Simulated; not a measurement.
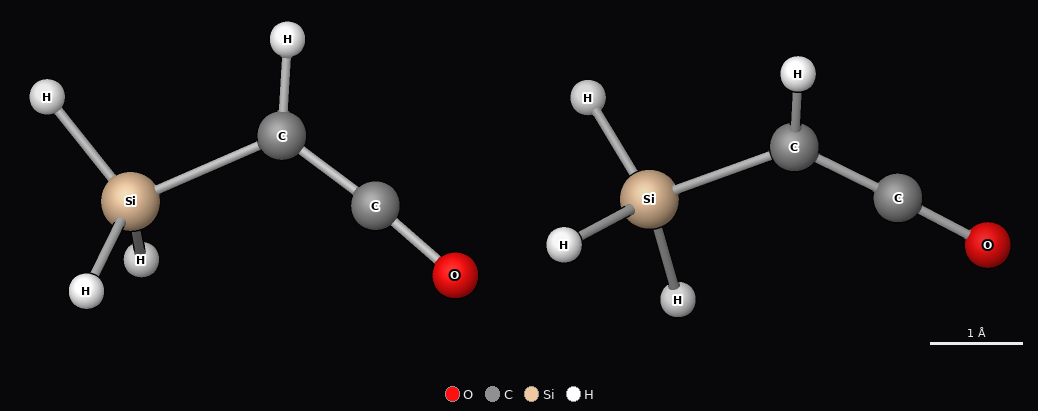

Two geometries of C₂H₄OSi, drawn at one scale. One is the start of a relaxation, the other its converged end. The picture is a ball-and-stick view, seen at a tilt.

These are results of an electronic-structure code, RKS PBE0-D4/def2-TZVP, not measurements. Set-up: force threshold 0.005 eV/Å; at most 200 steps.

Which one is relaxed?

The right one is the relaxed one. Over 20 accepted moves (21 points after the start) the energy falls by 0.088 eV. The largest force component goes from 1.7 to 0.0014 eV/Å. The line search rejected the trial step at point 14 of the run, counted from 0. An H atom moves most after the best rigid fit: 0.87 Å. By element the largest moves are H 0.87 Å, O 0.75 Å, C 0.28 Å, Si 0.03 Å. Some distances before and after: C–Si 1.884 → 1.847 Å, H–Si 1.465 → 1.486 Å, C–C 1.286 → 1.307 Å, C–H 1.072 → 1.084 Å. Bond angles that change, for instance: C–Si–H 105.1° → 110.7°, C–C–H 121.3° → 117.2°, Si–C–H 118.5° → 122.5°. Among other motions, groups turn about C–Si by about 60°.

A run of the PBE0-D4/def2-TZVP relaxation behind this (8 atoms in its input) needed 95 s (wall time) on 2 threads of Intel Xeon Platinum 8259CL. Command: `dft run in.yaml --threads 2 --pin off --events-out ev --progress --plain --max-ram 4352MiB`. The host was shared, and the program was a development build.
